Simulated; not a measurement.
# WF$_{2}$: what the fields show

```
W F
1.0
     5.35941    0.00000    0.00000
     0.00000    5.35941    0.00000
     0.00000    0.00000    5.35941
W F
4 8
Direct
  0.00000 0.00000 0.00000
  0.50000 0.50000 0.00000
  0.50000 0.00000 0.50000
  0.00000 0.50000 0.50000
  0.25000 0.25000 0.25000
  0.75000 0.75000 0.25000
  0.75000 0.25000 0.75000
  0.25000 0.75000 0.75000
  0.75000 0.25000 0.25000
  0.25000 0.75000 0.25000
  0.25000 0.25000 0.75000
  0.75000 0.75000 0.75000
```

Space group Fm-3m; started from the fluorite prototype, which need not be the ambient phase; not relaxed (largest force 1.3 eV/Å); computed pressure about 26 GPa in this cell; Hubbard U of 6.2 eV on W d only; the program warned that the state left the space group; spin-polarised.

Computed with an electronic-structure code, DFT PBE+U, scalar-relativistic, plane waves, PAW.

Core electrons are frozen (PAW), and the valence fields are smoothed inside the atomic spheres.

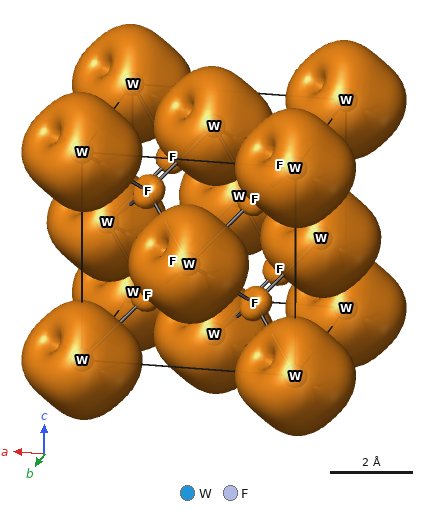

Figure 1. Isosurfaces of the spin density (up minus down) at +0.08 (orange) and −0.08 e/Å³ (purple), seen at an oblique angle. Sticks mark near contacts.

Describe the spin distribution.

The largest spin moments sit on W: +2.4 μB (×4) in one cell of 12 atoms, with smaller moments on other sites: F (up to +0.11 μB): parallel main moments, as the calculation's own cell holds one site of this kind. The cell of the calculation (3 atoms) carries 4.0 μB of net spin moment. Only one sign reaches the isovalue.

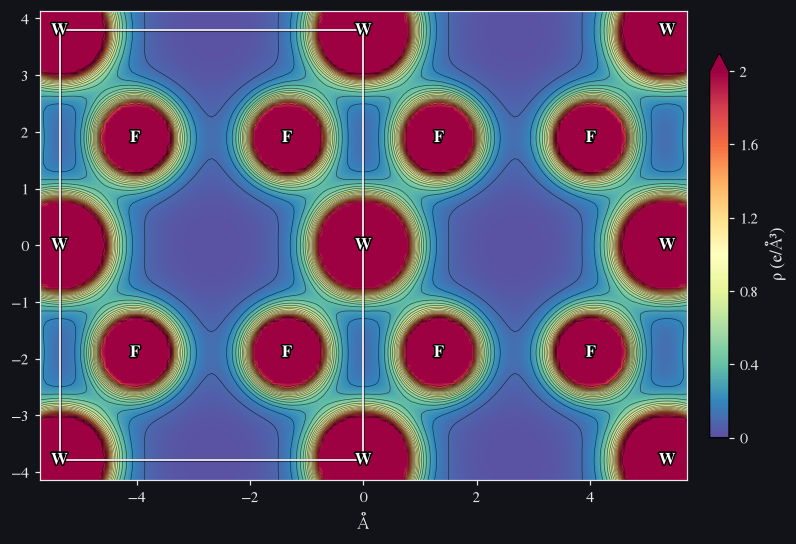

Figure 2. Valence pseudo-density on the (011) plane of the conventional cell.

Read the bonding off the picture.

The section cuts through W and F sites.
W–F (2.32 Å): the density is about 0.41 e/Å³ at the midpoint.
Between the atoms the lowest density in this plane is 0.02 e/Å³.

Does the calculation make it a metal, or give it a gap?

It has no gap at the Fermi level in this calculation; for some compounds with open d or f shells that is a failure of the functional, or of the magnetic order tried, and not a property.

Timing: a run of the PBE+U single point behind this (3 atoms in its input) took 2.6 min of wall time on one thread of Intel Xeon at 2.7 GHz, with a peak memory of 1.3 GiB. Launch command: `dft run input.yaml --threads 1 --pin off --max-ram 2560MiB --backend cpu --events-out ev --progress --plain --runs-dir out`. The host was shared, so the time is rough. The program was a development build.
